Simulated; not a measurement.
## Run report: BeAs$_{2}$C, Wannier-function calculation

System: BeAs$_{2}$C (4 atoms in the cell).
Method: maximally localised Wannier functions of PBE bands, plane waves, PAW, no spin polarisation.

The structure was built on a prototype by a generator; it need not be a known phase. The geometry comes from this level: r2SCAN. It belongs to a series of runs on one base structure; here: all s p, disentangled. Figures and captions count atoms from 1; the log counts them from 0 in places.

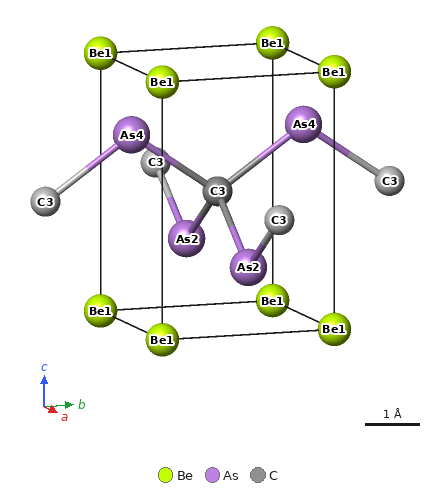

**Figure 1.** The structure (ball-and-stick view of the cell of the calculation, seen slightly off an axis; neighbours outside the cell are drawn fainter; atoms are numbered from 1 in the order of the input). An atom can appear more than once, as a periodic image.

Input file
```yaml
crystal:
  lattice:
    - [3.4247098059, 0.0, 0.0]
    - [0.0, 3.4247098059, 0.0]
    - [0.0, 0.0, 4.8968630516]
  atoms:
    - { symbol: Be, position: [0.0, 0.0, 0.0] }
    - { symbol: As, position: [0.0, 0.5, 0.2605674636] }
    - { symbol: C, position: [0.5, 0.5, 0.5] }
    - { symbol: As, position: [0.5, 0.0, 0.7394325364] }
kpoints:
  mp_grid: { grid: [6, 6, 4] }
  band_path:
    path:
      - [[0.0, 0.0, 0.0], [0.0, 0.5, 0.0], [0.5, 0.5, 9.415943890557e-33], [0.0, 0.0, 0.0], [7.46228255993e-50, 0.0, 0.5], [7.46228255993e-50, 0.5, 0.5], [0.5, 0.5, 0.5], [7.46228255993e-50, 0.0, 0.5]]
      - [[0.0, 0.5, 0.0], [7.46228255993e-50, 0.5, 0.5]]
      - [[0.5, 0.5, 9.415943890557e-33], [0.5, 0.5, 0.5]]
    npoints: 10
hamiltonian:
  xc: pbe
scf:
  occupations: { method: fermi_dirac, width: 0.02 }
  n_extra_bands: 16
output:
  forces: false
  stress: false
  eigenvalues: true
  wannier:
    kmesh: [6, 6, 4]
    projections:
      - { species: C, l: s, shell: 2 }
      - { species: C, l: p, shell: 2 }
      - { species: As, l: s, shell: 4 }
      - { species: As, l: p, shell: 4 }
      - { species: Be, l: s, shell: 2 }
      - { species: Be, l: p, shell: 2 }
    minimise: true
    write_hr: true
    conv_tol: 1.0e-08
    max_iter: 3000
    disentanglement: { window: [-15.36, 26.64], frozen_window: [2.64, 12.14] }
```

File wannier.win
```
! dft wannier90 interface
! projections by site (counted from 0) and shell: 2 2S, 2 2P, 1 4S, 3 4S, 1 4P, 3 4P, 0 2S, 0 2P
! states of the run's bands (counted from 1): 1-34
num_bands = 34
num_wann  = 16
num_iter  = 2000
conv_tol = 1e-8
conv_window = 5
dis_win_min = -15.36
dis_win_max = 26.64
dis_froz_min = 2.64
dis_froz_max = 12.14
dis_num_iter = 10000
guiding_centres = true
write_hr = true

begin unit_cell_cart
Ang
             3.4247098059                      0.0                      0.0
                      0.0             3.4247098059                      0.0
                      0.0                      0.0             4.8968630516
end unit_cell_cart

begin atoms_frac
Be                       0.0                      0.0                      0.0
As                       0.0                      0.5             0.2605674636
C                        0.5                      0.5                      0.5
As                       0.5                      0.0             0.7394325364
end atoms_frac

mp_grid = 6 6 4
```

Machine: 4 threads of Arm Neoverse V2, 24 GiB of memory available, shared host.

Run as:
```bash
dft run input.yaml --threads 4 --pin off --max-ram 3686MiB --backend cpu --events-out ev --progress --plain --runs-dir out
```

Log
```
Be: the file doesn't list 2p, so it is added from the neutral free atom; the dataset's partial waves leave at most 6.5e-4 of an orbital's norm unspanned inside its sphere
scf.n_extra_bands = 16 over 18 filled bands (N_el = 36.0): the run solves 34 bands
Engine: dft, aarch64-unknown-linux-gnu
Pseudopotentials: kind: paw
Pseudopotential: Be, paw, valence charge 2, recommended cutoff 420 eV (normal), Be.paw
Pseudopotential: As, paw, valence charge 15, recommended cutoff 420 eV (normal), As.paw
Pseudopotential: C, paw, valence charge 4, recommended cutoff 420 eV (normal), C.paw
Functional definition: PBE
  parameter kappa = 0.804
  parameter beta = 0.06672455060314922
  exchange = pbe_x(kappa = kappa, mu = beta*pi^2/3)
  correlation = pbe_c(beta = beta)
Crystal: 4 atoms, lattice volume = 57.434 Å³
Basis set: ecut = 420 eV, 1101 PW (Γ)
Bands: 34, of which v1, the nominal top of the filled ones, is band 18 counted from 1 (17 counted from 0)
Symmetry: 8 space group operations
Space group: P-4m2 (ITA 115), of the structure as read, at distance tolerance 3.9e-5 Å
k-points: 30 of 144 (time reversal used)
Non-local potential: Be, projectors of the file, l = 0: 2, l = 1: 2, l = 2: 1
Non-local potential: As, projectors of the file, l = 0: 2, l = 1: 2, l = 2: 3, l = 3: 1
Non-local potential: C, projectors of the file, l = 0: 2, l = 1: 2, l = 2: 1
PAW form: soft (Blöchl's): semilocal exchange-correlation on the pseudo side does not see the compensation charge
PAW one-centre angular grid: Be, 110 points (default); XC on 64 Gauss nodes
PAW one-centre angular grid: As, 590 points (default); XC on 64 Gauss nodes
PAW one-centre angular grid: C, 110 points (default); XC on 64 Gauss nodes
Initial density: superposition of atomic densities (neutral atoms: chi_scale 0, normalization atom), corrected by the library's trained network
Initial wavefunctions: pseudopotential atomic-orbital guess
Functional: x = pbe(κ = 0.804, μ = 0.2195149727645171), c = pbe(β = 0.06672455060314922)
SCF iter   1: F=—  HF=-10054.095327 eV  |F-HF|=—  |Δ(HF+E_count)|=         —  Δρ=7.07e-3  dr2=9.09e-2  ethr=1.77e-3  ⟨swp⟩=6.0  Hψ=4958  notcnv=0  defer=46
preconditioner: auto → none  [insulator: Δε(μ)=0.117 eV  Ē_g=16.410 eV  σ=0.020 eV  W_gap=0.89  n_scr=14 (ndim 8)  ℏωp=19.6 eV  f_vac=0.002  D(μ)=0.19/eV (n_scr^D=0)  ε∞_Penn≈2.4]
SCF iter   2: F=—  HF=-10054.071785 eV  |F-HF|=—  |Δ(HF+E_count)|=   2.35e-2  Δρ=2.77e-3  dr2=5.83e-3  ethr=2.52e-4  ⟨swp⟩=2.0  Hψ=1457  notcnv=0  defer=278
SCF iter   3: F=—  HF=-10054.070806 eV  |F-HF|=—  |Δ(HF+E_count)|=   9.79e-4  Δρ=1.01e-3  dr2=8.81e-4  ethr=1.62e-5  ⟨swp⟩=2.0  Hψ=1000  notcnv=0  defer=278
SCF iter   4: F=—  HF=-10054.070698 eV  |F-HF|=—  |Δ(HF+E_count)|=   1.08e-4  Δρ=1.42e-4  dr2=7.23e-6  ethr=2.45e-6  ⟨swp⟩=2.0  Hψ=900  notcnv=0  defer=278
SCF iter   5: F=—  HF=-10054.070704 eV  |F-HF|=—  |Δ(HF+E_count)|=   6.20e-6  Δρ=3.05e-5  dr2=1.08e-6  ethr=2.01e-8  ⟨swp⟩=2.0  Hψ=985  notcnv=0  defer=278
SCF iter   6: F=-10054.070704 eV  HF=-10054.070704 eV  |F-HF|=2.49e-8  |Δ(HF+E_count)|=   1.64e-7  Δρ=9.07e-6  dr2=2.79e-8  ethr=2.78e-10  ⟨swp⟩=6.8  Hψ=4701  notcnv=0
SCF 1 converged in 6 iterations: F = -10054.070704 eV  dr2 = 2.79e-8
  greatest PAW one-centre occupation: 0.999 electrons in one spin orbital (limit 2), on the As atom at site 1 (counted from 0), in its partial waves of l = 2
NSCF: frozen V_eff on 93 k-points
NSCF: frozen V_eff on 33 k-points
the Wannier pass solved 33 of the 144 points of its mesh, and has the states at the others by symmetry: states obtained by the crystal's operations at points that were solved too leave a residual of 3.40e-13 eV (read by the count's bands and the next), within 6.67e-6 eV
NSCF: frozen V_eff on 33 k-points
the Wannier pass solved 33 of the 144 points of its mesh, and has the states at the others by symmetry: states obtained by the crystal's operations at points that were solved too leave a residual of 3.25e-13 eV (read by the count's bands and the next), within 6.67e-6 eV
SCF converged after 6 iterations
Free energy (F): -10054.070704 eV
Harris-Foulkes:  -10054.070704 eV  (|F-HF|=2.49e-8)
Internal energy: -10054.070336 eV  (E = F + TS)
E sigma→0 (E₀):  -10054.070520 eV
Entropy (-TS):   -0.000368 eV (-0.092 meV/atom)
Fermi energy:    10.434829 eV
--- Per-component energies (eV) ---
  E_band       = -455.378541
  E_kinetic    = 313.855432
  E_local      = -3558.103315  (includes V_loc(G=0)·N_el)
  E_nonlocal   = -1307.665527
  E_hartree    = 1940.530475
  E_xc         = -225.517376
  E_vxc        = -238.053481  (∫ρ·V_xc dr)
  E_paw        = -3830.616428  (= ΣΔE_a)
  E_vpaw       = 453.526338  (= ΣTr[D̂ρ^β])
  E_aug_tail   = 0.000018  (compensation charges beyond the density's cutoff)
  E_ewald      = -3386.553613
  E_smearing   = -0.000368  (= −TS)
  E_closure    = 0.000000  (closes the sum)
  Σ components = -10054.070704   (vs F -10054.070704, Δ=0.00e0)
--- Band table (eV; the first three rows and the last of 30) ---
  k-point 0: bands = ["-25.7591", "-25.7578", "-25.7548", "-25.7548", "-25.6357", "-25.6309", "-25.6101", "-25.6101", "-25.5817", "-25.5802", "-5.5296", "-0.9311", "1.6477", "5.6708", "5.6708", "9.4567", "9.7303", "10.6430", "10.6430", "11.5284", "13.4078", "13.4078", "13.9494", "16.2611", "19.5529", "21.1539", "21.1539", "22.4959", "23.0321", "23.3446", "24.8524", "24.9889", "24.9889", "26.7509"]
  k-point 1: bands = ["-25.7590", "-25.7579", "-25.7547", "-25.7547", "-25.6351", "-25.6315", "-25.6103", "-25.6103", "-25.5820", "-25.5799", "-5.3524", "-1.8531", "2.9787", "5.8336", "5.8336", "8.1564", "9.7776", "9.7776", "10.2801", "11.5354", "13.9032", "14.6274", "14.6274", "16.9467", "20.1281", "20.2437", "20.2437", "20.6379", "22.2003", "23.6931", "25.3908", "25.3908", "26.0361", "26.6898"]
  k-point 2: bands = ["-25.7589", "-25.7579", "-25.7546", "-25.7546", "-25.6342", "-25.6325", "-25.6104", "-25.6104", "-25.5822", "-25.5796", "-5.1245", "-2.5464", "4.4513", "6.0326", "6.0326", "6.8025", "9.1231", "9.1231", "10.7463", "11.1004", "14.8560", "15.8690", "15.8690", "16.0983", "19.1186", "19.1186", "19.7668", "21.3283", "22.6842", "24.3542", "24.4653", "25.1996", "26.9271", "26.9271"]
  k-point 29: bands = ["-25.7630", "-25.7528", "-25.7487", "-25.7487", "-25.6382", "-25.6382", "-25.6135", "-25.6100", "-25.5703", "-25.5703", "-1.5763", "-0.8221", "-0.8221", "4.2057", "5.2635", "5.2635", "5.6617", "5.7064", "13.7901", "14.7981", "15.1106", "15.1106", "16.8118", "16.8118", "17.0702", "19.3117", "21.6975", "21.6975", "23.8880", "26.7808", "27.3352", "27.3352", "27.5658", "29.4336"]
Wannier search: line search 1 of at most 3000: gauge-dependent spread (as the search counts it) 35.7160472 Å², largest recent change 1.5e1 Å² and fall left 4.1e0 Å² against conv_tol 1.0e-8 Å², 0 stops escaped
Wannier search: line search 100 of at most 3000: gauge-dependent spread (as the search counts it) 12.2179523 Å², largest recent change 2.0e-2 Å² and fall left 3.9e1 Å² against conv_tol 1.0e-8 Å², 0 stops escaped
WARN: [file] 326 periodic images of 302 elements of H(R) lie 4.88e-4 to 1.95e-3 Å beyond their element's nearest image, near the 9.77e-4 Å window within which an element is shared among its images; whether they share it moves the interpolated H(k) by 1.3e-2 eV (Frobenius norm, root mean square over the Brillouin zone); at the model's own mesh points H(k) does not change
```

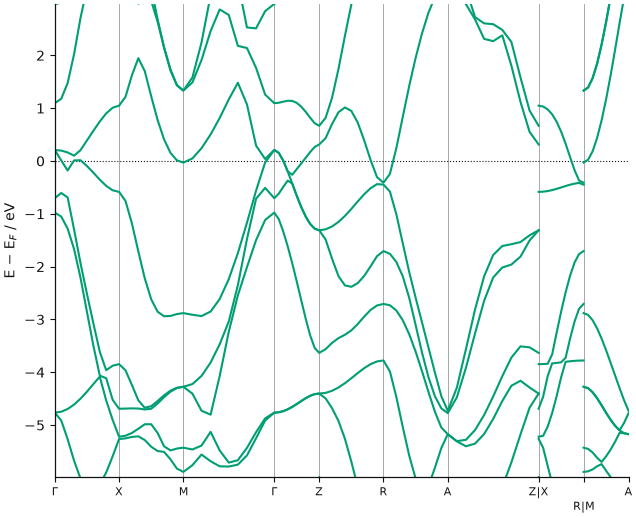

**Figure 2.** Band structure along Γ–X–M–Γ–Z–R–A–Z|X–R|M–A, with energies from the Fermi level. Bands cross the Fermi level: a metal at this level of theory.

Results in brief

- outcome: converged
- space group (tolerance 0.01 Å): P-4m2 (115)
- electrons treated: 36
- free energy: −10054.0707 eV
- total spread of the Wannier functions: 26.388 Å²
- Fermi energy: 10.435 eV
- band gap: none (metallic)
- wall time: 9.3 s (CPU time 33 s)
- peak memory: 0.43 GiB
